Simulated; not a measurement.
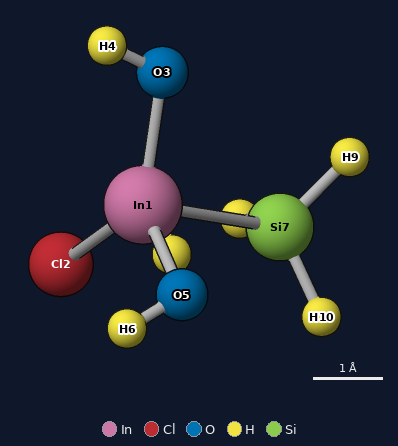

**Figure 1.** The structure as given in the input (ball-and-stick view, seen at a tilt; atoms are numbered from 1 in the order of the input). Sticks mark near contacts.

**Geometry relaxation, with input and output: InSiH6ClO2 (part 1 of 2)**

The run: geometry relaxation of InSiH6ClO2. Method and program: RHF/def2-SVP.

The input holds or restrains some coordinates. It belongs to a series of runs on one base structure; here: pulled along the bonds that form and break, towards end A. Figures and captions count atoms from 1; the log counts them from 0 in places.

### What the program printed
```
The last accepted step is kept in [file] (removed where the run ends without a failure and the disk answers)
Engine: dft, x86_64-unknown-linux-gnu
Functional definition: HF
  exchange = exact_x
  correlation = 0
1322 factors; integrals over basis functions are off by at most 3.2e-4 eV
mean field evaluation 1: about -29663.9750 eV, gradient 5.5e1 eV
mean field evaluation 2: about -29664.0856 eV, gradient 5.5e1 eV
mean field evaluation 4: about -29671.1381 eV, gradient 3.8e0 eV
mean field evaluation 8: about -29671.2640 eV, gradient 1.8e-1 eV
mean field -29671.26464805 eV, -1090.3988639104 hartree, gradient 2.6e-5 eV, S^2 0.000000; 0 other end points of the search recorded, 0 dependent functions left out
the calculation of the forces begins
reference -29671.26464805 eV, -1090.3988639104 hartree; 37, 37 occupied and 83, 83 virtual orbitals, 1322 factors
relax step   1: F+E_penalty+E_count = -29671.26464805 eV  Δ(F+E_penalty+E_count) = +0.000e0 eV  max|allowed force component| = 4.086e0 eV/Å  E_restraint = 27.99811908 eV  max|allowed force component, restraints' pulls added| = 2.927e1 eV/Å  Δτ_max = 0.0000 Å  (39 SCF iters, accepted)
  distance In 0 - Si 6 = 2.8300 Å
  distance H 10 - Cl 1 = 1.6508 Å
  distance In 0 - Cl 1 = 2.7900 Å
  distance H 10 - Si 6 = 1.7586 Å
these checks for a lower state are left out or cut short: starts, cluster_reference, orbital_swaps, neighbouring_geometries, increment
1322 factors; integrals over basis functions are off by at most 3.0e-4 eV
mean field evaluation 16: about -29670.7022 eV, gradient 8.4e-1 eV
mean field -29670.70399509 eV, -1090.3782602942 hartree, gradient 9.3e-6 eV, S^2 0.000000; 0 other end points of the search recorded, 0 dependent functions left out
[... from here on the field's lines of each further geometry are left out, up to the last ...]
relax step   2: F+E_penalty+E_count = -29670.70399509 eV  Δ(F+E_penalty+E_count) = +5.607e-1 eV  max|allowed force component| = 2.506e0 eV/Å  E_restraint = 11.77060466 eV  max|allowed force component, restraints' pulls added| = 1.930e1 eV/Å  Δτ_max = 0.1964 Å  (46 SCF iters, accepted)
relax step   3: F+E_penalty+E_count = -29671.00284884 eV  Δ(F+E_penalty+E_count) = -2.989e-1 eV  max|allowed force component| = 2.380e0 eV/Å  E_restraint = 2.94031558 eV  max|allowed force component, restraints' pulls added| = 8.553e0 eV/Å  Δτ_max = 0.1942 Å  (45 SCF iters, accepted)
relax step   4: F+E_penalty+E_count = -29672.18455866 eV  Δ(F+E_penalty+E_count) = -1.182e0 eV  max|allowed force component| = 2.888e0 eV/Å  E_restraint = 0.17197287 eV  max|allowed force component, restraints' pulls added| = 3.081e0 eV/Å  Δτ_max = 0.1944 Å  (38 SCF iters, accepted)
relax step   5: F+E_penalty+E_count = -29673.56640478 eV  Δ(F+E_penalty+E_count) = -1.382e0 eV  max|allowed force component| = 2.475e0 eV/Å  E_restraint = 0.03492061 eV  max|allowed force component, restraints' pulls added| = 2.696e0 eV/Å  Δτ_max = 0.1950 Å  (37 SCF iters, accepted)
relax step   6: F+E_penalty+E_count = -29674.60465159 eV  Δ(F+E_penalty+E_count) = -1.038e0 eV  max|allowed force component| = 1.509e0 eV/Å  E_restraint = 0.03748688 eV  max|allowed force component, restraints' pulls added| = 1.599e0 eV/Å  Δτ_max = 0.1981 Å  (37 SCF iters, accepted)
relax step   7: F+E_penalty+E_count = -29675.14606970 eV  Δ(F+E_penalty+E_count) = -5.414e-1 eV  max|allowed force component| = 8.475e-1 eV/Å  E_restraint = 0.04187076 eV  max|allowed force component, restraints' pulls added| = 6.351e-1 eV/Å  Δτ_max = 0.1987 Å  (39 SCF iters, accepted)
relax step   8: F+E_penalty+E_count = -29675.24671605 eV  Δ(F+E_penalty+E_count) = -1.006e-1 eV  max|allowed force component| = 1.042e0 eV/Å  E_restraint = 0.03044183 eV  max|allowed force component, restraints' pulls added| = 5.341e-1 eV/Å  Δτ_max = 0.2000 Å  (38 SCF iters, accepted)
relax step   9: F+E_penalty+E_count = -29675.32783835 eV  Δ(F+E_penalty+E_count) = -8.112e-2 eV  max|allowed force component| = 7.877e-1 eV/Å  E_restraint = 0.02537731 eV  max|allowed force component, restraints' pulls added| = 3.035e-1 eV/Å  Δτ_max = 0.2000 Å  (37 SCF iters, accepted)
relax step  10: F+E_penalty+E_count = -29675.36480973 eV  Δ(F+E_penalty+E_count) = -3.697e-2 eV  max|allowed force component| = 7.357e-1 eV/Å  E_restraint = 0.01837841 eV  max|allowed force component, restraints' pulls added| = 2.860e-1 eV/Å  Δτ_max = 0.2000 Å  (34 SCF iters, accepted)
relax step  11: F+E_penalty+E_count = -29675.39237644 eV  Δ(F+E_penalty+E_count) = -2.757e-2 eV  max|allowed force component| = 7.579e-1 eV/Å  E_restraint = 0.02059960 eV  max|allowed force component, restraints' pulls added| = 8.098e-2 eV/Å  Δτ_max = 0.1936 Å  (33 SCF iters, accepted)
relax step  12: F+E_penalty+E_count = -29675.29531025 eV  Δ(F+E_penalty+E_count) = +9.707e-2 eV  max|allowed force component| = 2.516e0 eV/Å  E_restraint = 0.02024009 eV  max|allowed force component, restraints' pulls added| = 2.516e0 eV/Å  Δτ_max = 0.1951 Å  (33 SCF iters, rejected (line search))
relax step  13: F+E_penalty+E_count = -29675.38967893 eV  Δ(F+E_penalty+E_count) = +2.698e-3 eV  max|allowed force component| = 7.603e-1 eV/Å  E_restraint = 0.01837847 eV  max|allowed force component, restraints' pulls added| = 1.545e-1 eV/Å  Δτ_max = 0.0617 Å  (28 SCF iters, rejected (line search))
the calculation of the forces begins
reference -29675.39280351 eV, -1090.5505708253 hartree; 37, 37 occupied and 83, 83 virtual orbitals, 1322 factors
relax step  14: F+E_penalty+E_count = -29675.39280351 eV  Δ(F+E_penalty+E_count) = -4.271e-4 eV  max|allowed force component| = 7.647e-1 eV/Å  E_restraint = 0.01927373 eV  max|allowed force component, restraints' pulls added| = 2.420e-2 eV/Å  Δτ_max = 0.0301 Å  (29 SCF iters, accepted)
  distance In 0 - Si 6 = 3.7316 Å
  distance H 10 - Cl 1 = 2.5893 Å
  distance In 0 - Cl 1 = 2.4132 Å
  distance H 10 - Si 6 = 1.4739 Å
1322 factors; integrals over basis functions are off by at most 5.8e-4 eV
mean field evaluation 128: about -29669.9253 eV, gradient 5.1e1 eV
```

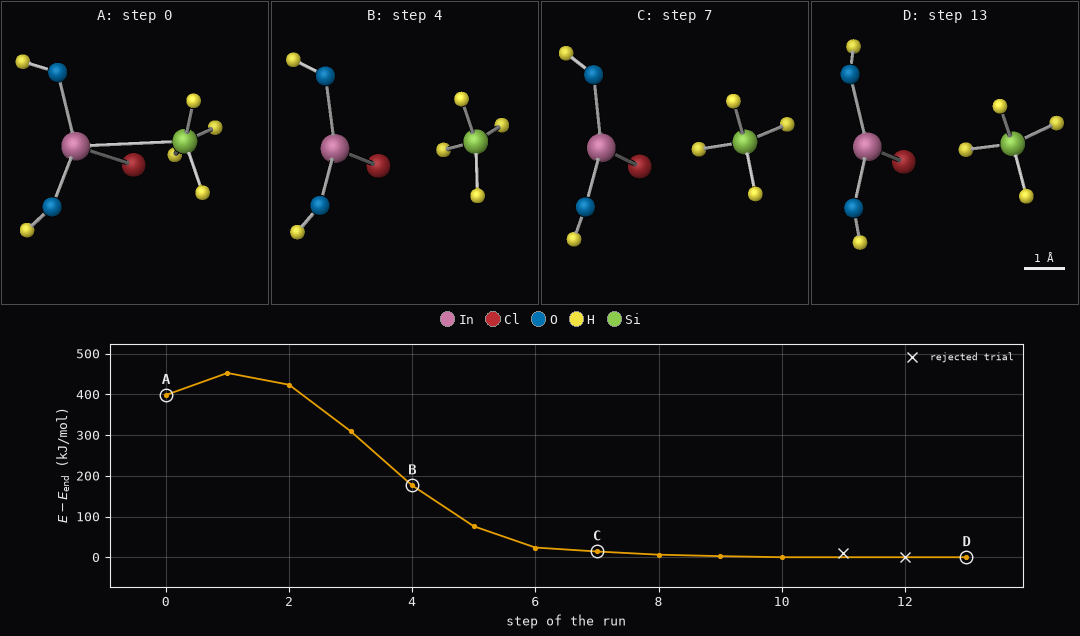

**Figure 2.** Frames of the restrained relaxation (ball-and-stick view, seen on its broad side) above the curves, on which the letters mark them (the first geometry is step 0 here and step 1 in the log).

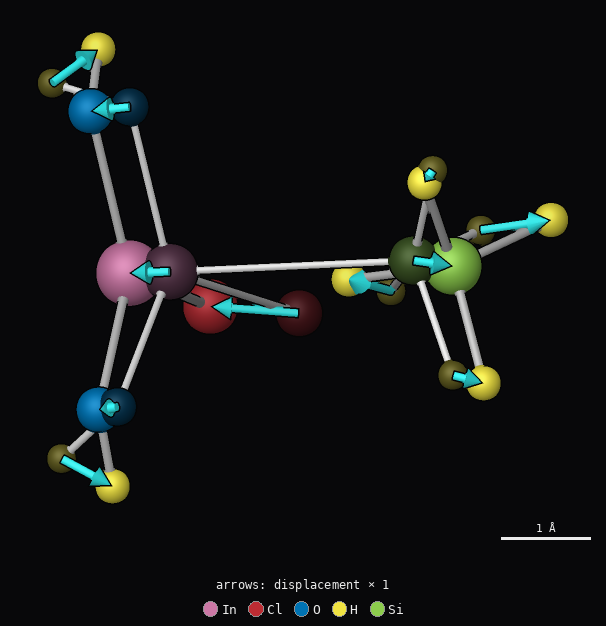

**Figure 3.** Start (faint) and end (solid) with the displacements as teal arrows, at true length (ball-and-stick view, seen on its broad side). The two geometries are laid on each other by the best rigid fit. After 13 geometry steps the energy has fallen by 398.3 kJ/mol. Largest force component: 4.1 eV/Å at the start, 0.76 eV/Å at the end. The line search rejected the trial steps at points 11, 12 (counted from 0) and went back. The largest move after the best rigid fit is that of Cl2, 1.01 Å. Largest moves by element: Cl 1.01 Å, H 0.89 Å, In 0.49 Å, O 0.47 Å, Si 0.46 Å. Distances before and after: In1–Si7 2.830 → 3.732 Å, In1–Cl2 2.790 → 2.413 Å, Si7–H11 1.759 → 1.474 Å, O3–H4 1.010 → 0.945 Å. Bonds break: In1–Si7 (2.83 → 3.73 Å). Among the angles that change: H8–Si7–H11 47.6° → 107.8°, H9–Si7–H11 146.9° → 109.1°, In1–O3–H4 109.5° → 118.9°. (Atoms are counted from 1 in the order of the input.)

```
mean field -29675.39280351 eV, -1090.5505708253 hartree, gradient 7.0e-6 eV, S^2 0.000000; 1 other end points of the search recorded, 0 dependent functions left out
the calculation of the forces begins
reference -29675.39280351 eV, -1090.5505708253 hartree; 37, 37 occupied and 83, 83 virtual orbitals, 1322 factors
Total energy: -29675.39280351 eV, -1090.5505708253 hartree
Atom 0 at    -0.006347    -0.481076    -0.098419 Å, force     0.011651    -0.171112     0.764653 eV/Å
Atom 1 at     0.043557    -0.879065     2.281236 Å, force    -0.019193    -0.411742    -0.582982 eV/Å
Atom 2 at     1.679943    -0.458966    -1.096103 Å, force     0.016482    -0.024201     0.007520 eV/Å
Atom 3 at     2.480358    -0.677307    -0.643764 Å, force    -0.016350     0.017849    -0.003172 eV/Å
Atom 4 at    -1.741345    -0.251289    -0.981277 Å, force     0.005736     0.001330     0.009233 eV/Å
Atom 5 at    -2.526500    -0.347281    -0.464573 Å, force     0.002053     0.008206    -0.004740 eV/Å
Atom 6 at     0.100807     3.006220     1.225214 Å, force     0.010445     0.439664    -0.012635 eV/Å
Atom 7 at     0.805627     3.542038     2.408584 Å, force     0.000473    -0.000319    -0.007965 eV/Å
Atom 8 at     0.828295     3.360638    -0.013968 Å, force    -0.006375    -0.001342    -0.001539 eV/Å
Atom 9 at    -1.284197     3.520387     1.163530 Å, force     0.002265    -0.004869     0.003045 eV/Å
Atom 10 at     0.056404     1.538702     1.354540 Å, force    -0.007186     0.146536    -0.171418 eV/Å
Dipole moment:     0.011899     0.118064     0.167171 e Å
```

### Trajectory as extended XYZ (Å, eV, eV/Å), 14 frames, from step=1 to step=14
```
11
Properties=species:S:1:pos:R:3:forces:R:3 step=1 energy=-29671.26465
In    0.0000    0.0000    0.0000    0.1058   3.1184   0.2457
Cl    0.0000    0.0000    2.7900   -0.1306   0.8382  -0.3994
O     1.7233    0.0000   -0.9950    0.8784  -4.0862  -0.0834
H     2.0232   -0.9519   -1.1499   -0.4985   3.0182   0.1497
O    -1.7233    0.0000   -0.9950   -1.5587  -3.7172   1.1410
H    -2.2330   -0.8467   -0.7865    1.1374   2.6980  -0.9544
Si    0.1268    2.6826    0.8924   -0.9322  -0.3568  -2.9072
H     0.7031    2.7235    2.2332    0.0494   0.2016   1.3200
H     0.9611    3.4605   -0.0190    0.5164   0.2759   0.1112
H    -1.2181    3.2499    0.9239   -0.3124   0.4537   0.3493
H     0.0735    1.5551    2.2409    0.7449  -2.4438   1.0277
11
Properties=species:S:1:pos:R:3:forces:R:3 step=2 energy=-29670.70399
In   -0.0064   -0.1685    0.0324    0.1571   2.5065   1.1954
Cl   -0.0097   -0.1611    2.7408   -0.0543  -1.0171  -1.0428
O     1.7212   -0.0300   -0.9881   -0.1931  -2.2687   0.4435
H     2.0266   -0.9389   -1.1534    0.0248   1.4688  -0.0522
O    -1.7264   -0.0276   -0.9833   -0.2490  -2.1441   0.9612
H    -2.2341   -0.8353   -0.7942    0.2281   1.3347  -0.5657
Si    0.1263    2.8374    0.9579   -1.1520  -1.0460  -1.7088
H     0.7087    2.7310    2.2624    0.5399   1.3029   2.3134
H     0.9728    3.4723   -0.0215    0.8103  -0.0624  -0.1223
H    -1.2345    3.2646    0.9304   -0.8276   0.8839   0.3656
H     0.0923    1.7291    2.1517    0.7157  -0.9586  -1.7874
11
Properties=species:S:1:pos:R:3:forces:R:3 step=3 energy=-29671.00285
In   -0.0107   -0.3027    0.0910    0.1926   2.0163   0.9547
Cl   -0.0191   -0.3428    2.6726   -0.0015  -1.1215  -1.5046
O     1.7062   -0.0503   -0.9745   -0.9543  -1.1645   0.8720
H     2.0308   -0.9273   -1.1552    0.3681   0.4485  -0.2232
O    -1.7158   -0.0481   -0.9671    0.7442  -1.1280   0.9194
H    -2.2380   -0.8249   -0.7995   -0.4116   0.3905  -0.3224
Si    0.1175    2.9663    1.0061   -0.3942  -0.1610  -0.7774
H     0.7195    2.7677    2.3032    0.8632   2.3804   2.1380
H     0.9881    3.4651   -0.0266    0.6742  -0.3949  -0.2958
H    -1.2539    3.2836    0.9358   -1.1996   0.9904   0.2429
H     0.1121    1.8863    2.0492    0.1190  -2.2562  -2.0036
```

Run time: the run behind this (11 atoms in its input) took 25 s (wall time) on 2 threads of Intel Xeon 6975P-C (Granite Rapids), with a peak memory of 0.31 GiB. The command was `dft run input.yaml --threads 2 --pin off --max-ram 3072MiB --backend cpu --events-out ev --progress --plain --runs-dir out`. The host was shared, and the program was a development build.
